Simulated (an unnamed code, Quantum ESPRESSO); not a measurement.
# puckered GeS, 1 layer: the energy at a withheld member of a series

Method. Quantum ESPRESSO 7.5, PBE, GBRV ultrasoft. Cell and atoms are first relaxed; each strained cell is then held, the other axis too, and the atoms relax in it. A periodic run with 15 Å of vacuum in the starting cell gives the vacuum levels, and bands follow along a path. The series steps strain along the second axis. Energies count from the lowest.

```tsv
strain along the second axis	energy (eV)
-4 %	0.0405
-3 %	0.0224
-2 %	0.0099
-1 %	0.0026
0 %	0.0000
1 %	0.0019
2 %	0.0078
3 %	0.0175
```

One more run was made and is withheld. What is the energy at 4 %?

**Fit.** The rows at 2 % and 3 % give a slope of (0.0175 − (0.0078))/(3 − (2)) = 0.0097, so a straight line gives 0.0272 eV. A parabola through these and the row at 1 % gives 0.0310 eV.

**The withheld run.** 0.0307 eV. The line misses by −0.0035 and the parabola by +0.0003 eV. The parabola does better.

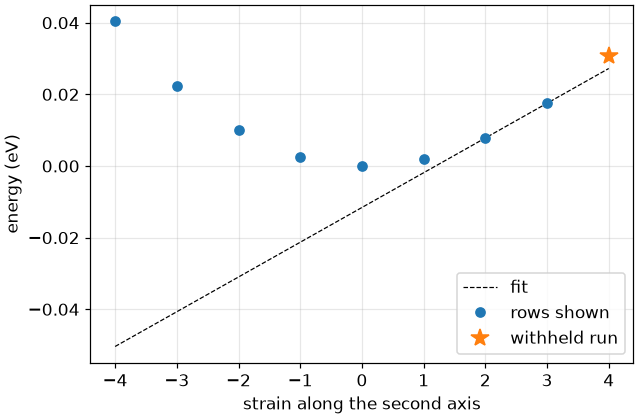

The rows shown, the fit and the withheld run.

**Limits.** Semilocal gaps are too small; the 1×1 cell can't ripple over many cells under compression as a free sheet would. No spin-orbit coupling.

Measured cost of this study's runs, whether or not they are used above (PBE, GeS, 4 atoms), all on 4 MPI ranks of Arm Neoverse V1, shared host:

| program | run | k-mesh | cutoff | runs | wall time |
| --- | --- | --- | --- | --- | --- |
| Quantum ESPRESSO's pw.x | relaxation of atoms | 8×8×1 | 50 Ry | 9 | 48 s to 3.7 min each |
| Quantum ESPRESSO's pw.x | SCF | 8×8×1 | 40 Ry | 9 | 36 to 38 s each |
| Quantum ESPRESSO's pp.x | post-processing | – | – | 9 | 1.1 s each |
| Quantum ESPRESSO's pw.x | bands at fixed density | – | 40 Ry | 9 | 39 to 40 s each |

Each time is that of one step. Some steps read the files of earlier runs, which need not all be listed here.

[Logs are printed without paths, hosts, clocks, repeated set-up lines and the standing remarks that a program may print on its own settings, such as how far it seeks lower states.]
